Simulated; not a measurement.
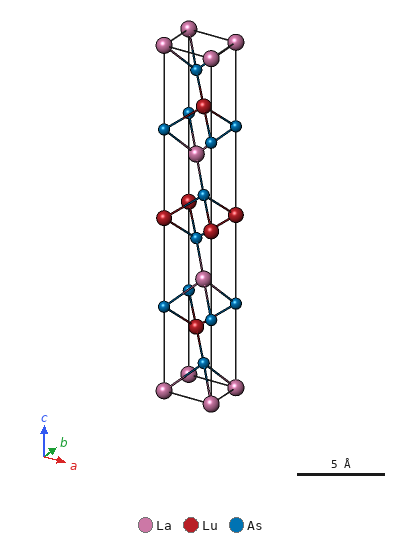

The input geometry (ball-and-stick view of the cell 3 times as large as that of the calculation, set on its symmetry axes, seen slightly off an axis). An atom can appear more than once, as a periodic image.

# LaLuAs2: single-point calculation

- system: LaLuAs2 (R-3m, 4 atoms in the cell)
- method: independent-particle optics of PBE bands, plane waves, PAW

The structure was built on a prototype by a generator; it need not be a known phase. The run did not end well. The geometry comes from this level: r2SCAN.

**The program's output**
```
basis.fft_grid_basis auto: the FFT boxes are laid along the combinations [[1, 0, -1], [0, 1, -1], [0, 0, 1]] of the cell's own vectors, 4.206, 4.206 and 7.260 Å long. The dense box has 30×30×50 points. Along the cell's own vectors, as sized, it would have 50×50×50, 2.78 times as many. Of the 12 symmetry operations that the crystal satisfies within crystal.symmetry.tolerance (time reversal apart; of a slab, those that keep its plane) the dense box along the cell's own vectors carries 12, and the one as laid loses 8 of those. basis.fft_grid_basis: typed keeps the cell's own vectors: state it where this run's energies or levels are differenced outside the engine with another run's, or held beside a run that keeps those vectors.
Engine: dft, aarch64-unknown-linux-gnu
Pseudopotentials: kind: paw
Pseudopotential: La, paw, valence charge 11, recommended cutoff 420 eV (normal), La.paw
Pseudopotential: Lu, paw, valence charge 25, recommended cutoff 420 eV (normal), Lu.paw
Pseudopotential: As, paw, valence charge 15, recommended cutoff 420 eV (normal), As.paw
Functional definition: PBE
  parameter kappa = 0.804
  parameter beta = 0.06672455060314922
  exchange = pbe_x(kappa = kappa, mu = beta*pi^2/3)
  correlation = pbe_c(beta = beta)
Crystal: 4 atoms, lattice volume = 104.817 Å³
Basis set: ecut = 420 eV, 1985 PW (Γ), FFT grids on a1−a3, a2−a3, a3
Bands: 40, of which v1, the nominal top of the filled ones, is band 33 counted from 1 (32 counted from 0)
Symmetry: 12 space group operations
Space group: R-3m (ITA 166), of the structure as read, at distance tolerance 4.7e-5 Å
k-points: 32 of 216
Non-local potential: La, projectors of the file, l = 0: 3, l = 1: 2, l = 2: 2, l = 3: 3
Non-local potential: Lu, projectors of the file, l = 0: 3, l = 1: 2, l = 2: 2, l = 3: 3
Non-local potential: As, projectors of the file, l = 0: 2, l = 1: 2, l = 2: 3, l = 3: 1
PAW form: soft (Blöchl's): semilocal exchange-correlation on the pseudo side does not see the compensation charge
PAW one-centre angular grid: La, 590 points (default); XC on 64 Gauss nodes
PAW one-centre angular grid: Lu, 590 points (default); XC on 64 Gauss nodes
PAW one-centre angular grid: As, 590 points (default); XC on 64 Gauss nodes
Initial density: superposition of atomic densities (neutral atoms: chi_scale 0, normalization atom), corrected by the library's trained network
Initial wavefunctions: pseudopotential atomic-orbital guess
Functional: x = pbe(κ = 0.804, μ = 0.2195149727645171), c = pbe(β = 0.06672455060314922)
SCF iter   1: F=—  HF=-30700.716561 eV  |F-HF|=—  |Δ(HF+E_count)|=         —  Δρ=1.10e-3  dr2=2.25e-3  ethr=1.77e-3  ⟨swp⟩=6.9  Hψ=5680  notcnv=0
preconditioner: auto → Resta (q_TF=auto, 2.526 Å⁻¹)  ε∞=7.7  [insulator: Δε(μ)=0.086 eV  Ē_g=8.414 eV  σ=0.020 eV  W_gap=0.79  n_scr=28 (ndim 8)  ℏωp=21.8 eV  f_vac=0.000  D(μ)=0.42/eV (n_scr^D=0)  ε∞_Penn≈7.7]
SCF iter   2: F=—  HF=-30700.713867 eV  |F-HF|=—  |Δ(HF+E_count)|=   2.69e-3  Δρ=5.50e-4  dr2=3.91e-4  ethr=3.41e-6  ⟨swp⟩=3.2  Hψ=3974  notcnv=0  defer=68
SCF iter   3: F=—  HF=-30700.713912 eV  |F-HF|=—  |Δ(HF+E_count)|=   4.50e-5  Δρ=2.71e-4  dr2=5.91e-5  ethr=5.93e-7  ⟨swp⟩=2.2  Hψ=2465  notcnv=0  defer=68
SCF iter   4: F=—  HF=-30700.713887 eV  |F-HF|=—  |Δ(HF+E_count)|=   2.49e-5  Δρ=1.35e-4  dr2=1.82e-5  ethr=8.95e-8  ⟨swp⟩=3.0  Hψ=3053  notcnv=0  defer=68
SCF iter   5: F=—  HF=-30700.713889 eV  |F-HF|=—  |Δ(HF+E_count)|=   2.45e-6  Δρ=6.71e-5  dr2=4.13e-6  ethr=2.76e-8  ⟨swp⟩=2.2  Hψ=2294  notcnv=0  defer=68
SCF iter   6: F=—  HF=-30700.713891 eV  |F-HF|=—  |Δ(HF+E_count)|=   1.88e-6  Δρ=1.73e-5  dr2=4.47e-7  ethr=6.26e-9  ⟨swp⟩=2.1  Hψ=2141  notcnv=0  defer=68
SCF iter   7: F=—  HF=-30700.713891 eV  |F-HF|=—  |Δ(HF+E_count)|=   8.36e-9  Δρ=4.57e-6  dr2=4.68e-8  ethr=6.77e-10  ⟨swp⟩=2.8  Hψ=2639  notcnv=0  defer=68
SCF iter   8: F=—  HF=-30700.713891 eV  |F-HF|=—  |Δ(HF+E_count)|=  8.08e-10  Δρ=2.50e-6  dr2=8.72e-9  ethr=7.09e-11  ⟨swp⟩=2.3  Hψ=2401  notcnv=0  defer=68
SCF iter   9: F=—  HF=-30700.713891 eV  |F-HF|=—  |Δ(HF+E_count)|=   7.02e-9  Δρ=7.89e-7  dr2=7.13e-10  ethr=1.32e-11  ⟨swp⟩=3.0  Hψ=2785  notcnv=0  defer=68
SCF iter  10: F=—  HF=-30700.713891 eV  |F-HF|=—  |Δ(HF+E_count)|=  1.89e-10  Δρ=2.53e-7  dr2=7.93e-11  ethr=1.08e-12  ⟨swp⟩=2.3  Hψ=2373  notcnv=0  defer=68
SCF iter  11: F=-30700.713891 eV  HF=-30700.713891 eV  |F-HF|=0.00e0  |Δ(HF+E_count)|=  7.28e-12  Δρ=6.73e-8  dr2=6.53e-12  ethr=1.00e-12  ⟨swp⟩=10.2  Hψ=6532  notcnv=0
SCF 1 converged in 11 iterations: F = -30700.713891 eV  dr2 = 6.53e-12
  greatest PAW one-centre occupation: 0.999 electrons in one spin orbital (limit 2), on the As atom at site 3 (counted from 0), in its partial waves of l = 2
```

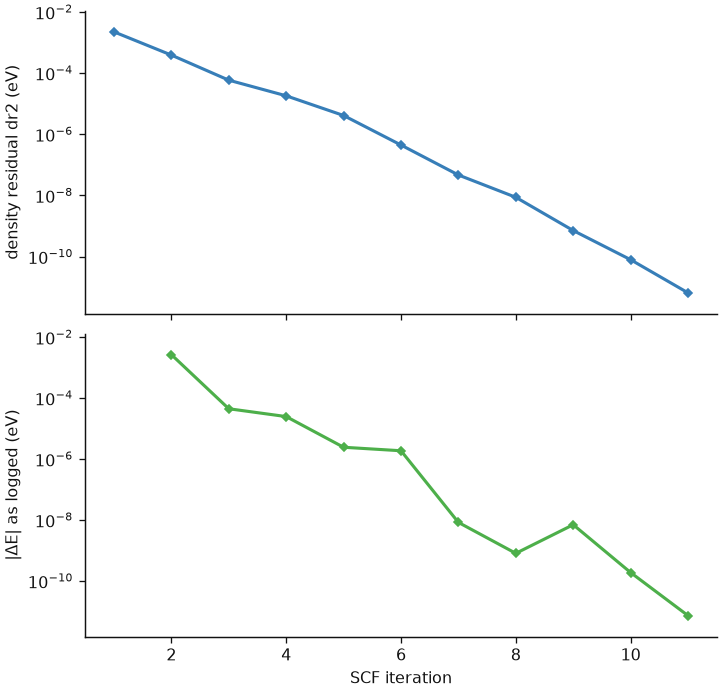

Convergence of the self-consistent field: density residual dr2 and size of the energy change against the SCF iteration. The run ended after 11 iterations.

```
NSCF: frozen V_eff on 32 k-points
Optics k sum: 0 of 32 k-points
Optics k sum: 2 of 32 k-points
Optics k sum: 4 of 32 k-points
Optics k sum: 5 of 32 k-points
Optics k sum: 7 of 32 k-points
Optics k sum: 8 of 32 k-points
Optics k sum: 10 of 32 k-points
Optics k sum: 12 of 32 k-points
Optics k sum: 13 of 32 k-points
Optics k sum: 15 of 32 k-points
Optics k sum: 16 of 32 k-points
Optics k sum: 18 of 32 k-points
Optics k sum: 20 of 32 k-points
Optics k sum: 21 of 32 k-points
Optics k sum: 23 of 32 k-points
Optics k sum: 24 of 32 k-points
Optics k sum: 26 of 32 k-points
Optics k sum: 28 of 32 k-points
Optics k sum: 29 of 32 k-points
Optics k sum: 31 of 32 k-points
Optics k sum: 32 of 32 k-points
Optics k sum: 0 of 32 k-points
Optics k sum: 2 of 32 k-points
Optics k sum: 4 of 32 k-points
Optics k sum: 5 of 32 k-points
Optics k sum: 7 of 32 k-points
Optics k sum: 8 of 32 k-points
Optics k sum: 10 of 32 k-points
Optics k sum: 12 of 32 k-points
Optics k sum: 13 of 32 k-points
Optics k sum: 15 of 32 k-points
Optics k sum: 16 of 32 k-points
Optics k sum: 18 of 32 k-points
Optics k sum: 20 of 32 k-points
Optics k sum: 21 of 32 k-points
Optics k sum: 23 of 32 k-points
Optics k sum: 24 of 32 k-points
Optics k sum: 26 of 32 k-points
Optics k sum: 28 of 32 k-points
Optics k sum: 29 of 32 k-points
Optics k sum: 31 of 32 k-points
Optics k sum: 32 of 32 k-points
Optics k sum: 0 of 32 k-points
Optics k sum: 2 of 32 k-points
Optics k sum: 4 of 32 k-points
Optics k sum: 5 of 32 k-points
Optics k sum: 7 of 32 k-points
Optics k sum: 8 of 32 k-points
Optics k sum: 10 of 32 k-points
Optics k sum: 12 of 32 k-points
Optics k sum: 13 of 32 k-points
Optics k sum: 15 of 32 k-points
Optics k sum: 16 of 32 k-points
Optics k sum: 18 of 32 k-points
Optics k sum: 20 of 32 k-points
Optics k sum: 21 of 32 k-points
Optics k sum: 23 of 32 k-points
Optics k sum: 24 of 32 k-points
Optics k sum: 26 of 32 k-points
Optics k sum: 28 of 32 k-points
Optics k sum: 29 of 32 k-points
Optics k sum: 31 of 32 k-points
Optics k sum: 32 of 32 k-points
Optics k sum: 0 of 32 k-points
Optics k sum: 2 of 32 k-points
Optics k sum: 4 of 32 k-points
Optics k sum: 5 of 32 k-points
Optics k sum: 7 of 32 k-points
Optics k sum: 8 of 32 k-points
Optics k sum: 10 of 32 k-points
Optics k sum: 12 of 32 k-points
Optics k sum: 13 of 32 k-points
Optics k sum: 15 of 32 k-points
Optics k sum: 16 of 32 k-points
```

This output came from the following input.

**Input**
```yaml
crystal:
  lattice:
    - [2.1030128965, 1.2141750619, 6.8415678153]
    - [-2.1030128965, 1.2141750619, 6.8415678153]
    - [0.0, -2.4283501237, 6.8415678153]
  atoms:
    - { symbol: La, position: [1.0, 0.0, 0.0] }
    - { symbol: Lu, position: [0.5, 0.5, 0.5] }
    - { symbol: As, position: [0.2433640454, 0.2433640454, 0.2433640454] }
    - { symbol: As, position: [0.7566359546, 0.7566359546, 0.7566359546] }
kpoints:
  mp_grid: { grid: [6, 6, 6] }
hamiltonian:
  xc: pbe
scf:
  occupations: { method: fermi_dirac, width: 0.02 }
output:
  optics:
    e_range: [0, 12]
    de: 0.05
    sigma: 0.1
    bands: { spectra_wanted_up_to: 12 }
```

Run as:
```bash
dft run input.yaml --threads 4 --pin off --max-ram 3686MiB --backend cpu --events-out ev --progress --plain --runs-dir out
```

**Outcome**

```tsv
quantity	value
outcome	stopped at the time limit
space group (tolerance 0.01 Å)	R-3m (166)
hardware	4 threads of Arm Neoverse V2, 24 GiB of memory available, shared host
wall time	4 min (CPU time 8.2 min)
peak memory	1.3 GiB
```

**Diagnosis**

The run was cut off by its time limit, so the output is incomplete.
